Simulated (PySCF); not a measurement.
**C$_{4}$H$_{6}$Cl$_{2}$Ge: density, localisation and related maps**

```xyz
13

Cl    3.0011    0.2043    0.4925
C     1.2940    0.2641    0.2715
C     0.5176    1.2697    0.6557
Ge   -1.3242    0.8311    0.1946
C    -0.7655   -1.0541   -0.0514
C     0.6781   -0.8750   -0.4847
Cl    0.6516   -0.3564   -2.2037
H     0.9043    2.1416    1.1527
H    -2.2995    1.0729    1.3101
H    -1.8299    1.5144   -1.0385
H    -0.7919   -1.5838    0.9023
H    -1.3178   -1.6430   -0.7790
H     1.2777   -1.7853   -0.4400
```

Geometry: GFN2-xTB.

All numbers below come from wB97X-D/def2-SVPD, SCF density, gas phase in PySCF 2.14.0.

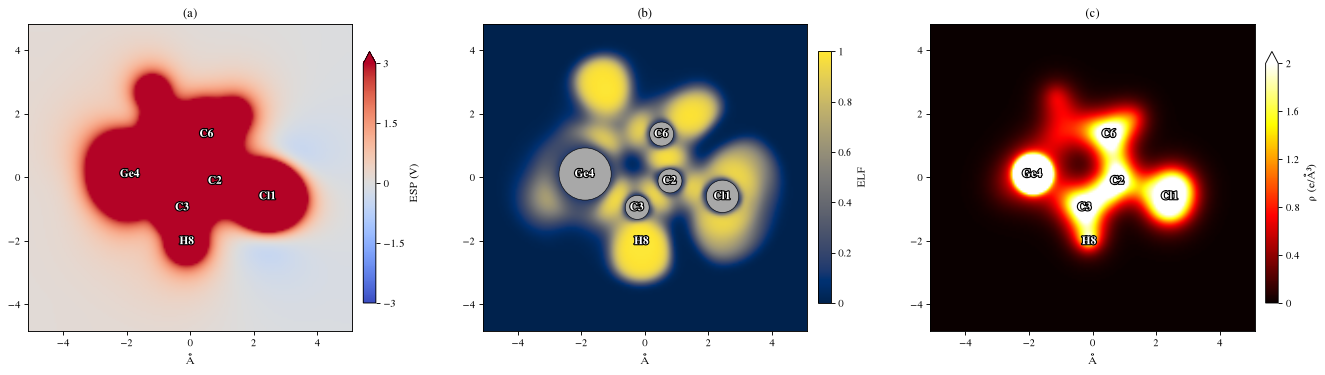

Figure 1. (a) electrostatic potential; (b) ELF; (c) total electron density on the plane of atoms Cl1, C2 and C6. Grey discs cover the atomic cores in the ELF map.

Q: Read the bonding off the picture.

A: The section cuts through Cl, C, Ge and H sites. C–C (1.33 Å): ρ at the midpoint is about 2.3 e/Å³; the ELF peaks at about 0.90 between the atoms (a multiple bond). C–Cl (1.72 Å): ρ at the midpoint is about 1.5 e/Å³; the ELF peaks at about 0.90 between the atoms; a covalent bond. C–Ge (1.95 Å): ρ is about 0.88 e/Å³ halfway; the ELF peaks at about 0.95 in the valence shell of C, 0.7 Å from its nucleus, and is about 0.70 at the midpoint. C–H (1.08 Å): the density is about 2 e/Å³ at the midpoint; the ELF climbs to about 1 towards the hydrogen, as it does in any bond to H: an ordinary covalent bond to hydrogen. C–C (1.50 Å): ρ at the midpoint is about 1.8 e/Å³; the ELF peaks at about 0.95 between the atoms; a shared electron pair. The ELF also peaks beside Cl1, away from the bonds: lone-pair regions. In this plane, outside the dense part of the molecule, the potential is most negative (−0.5 V) near Cl1.

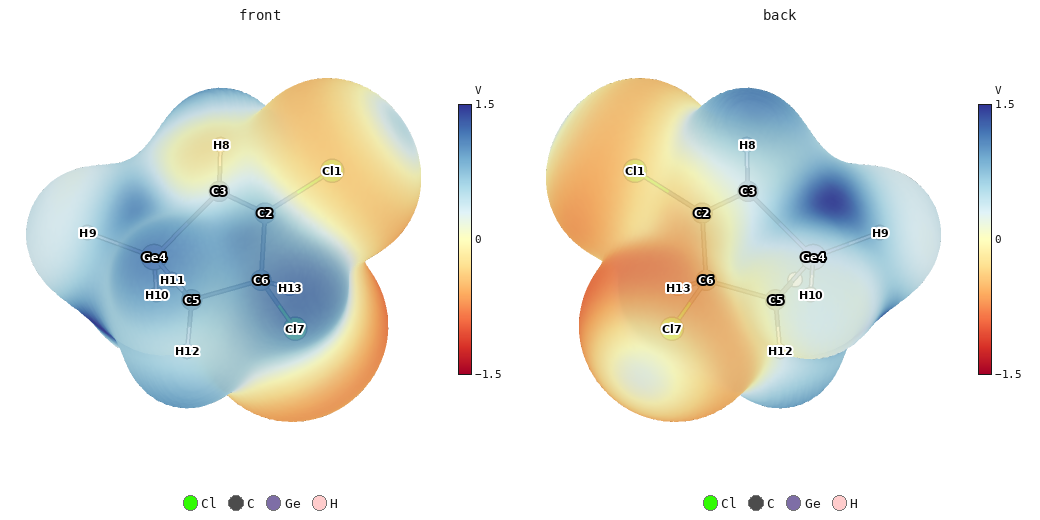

Figure 2. The electrostatic potential painted on the density surface at 0.002 e/bohr³, seen from the front and from behind; red is negative and blue positive.

Q: Which sites attract a positive test charge, and which a negative one?

A: A positive charge is drawn to the negative regions and a negative charge to the positive ones. The most negative region (about −0.8 V, or −18 kcal/mol for a unit charge) lies over Cl7, the most positive (about +1.4 V, or +32 kcal/mol for a unit charge) over Ge4. Cl1 shows a σ-hole: about +0.5 V, or +12 kcal/mol for a unit charge at the tip opposite its bond, against about −0.4 V, or −9 kcal/mol for a unit charge on its flanks. Cl7 shows a σ-hole: about +0.2 V at the tip opposite its bond, against about −0.5 V, or −12 kcal/mol for a unit charge on its flanks.

Time and hardware: the TDDFT wB97X-D/def2-SVPD run behind this (13 atoms in its input) needed 1.8 min of wall time on one thread of Arm Neoverse N1, with a peak memory of 0.94 GiB. The host was shared with other jobs.
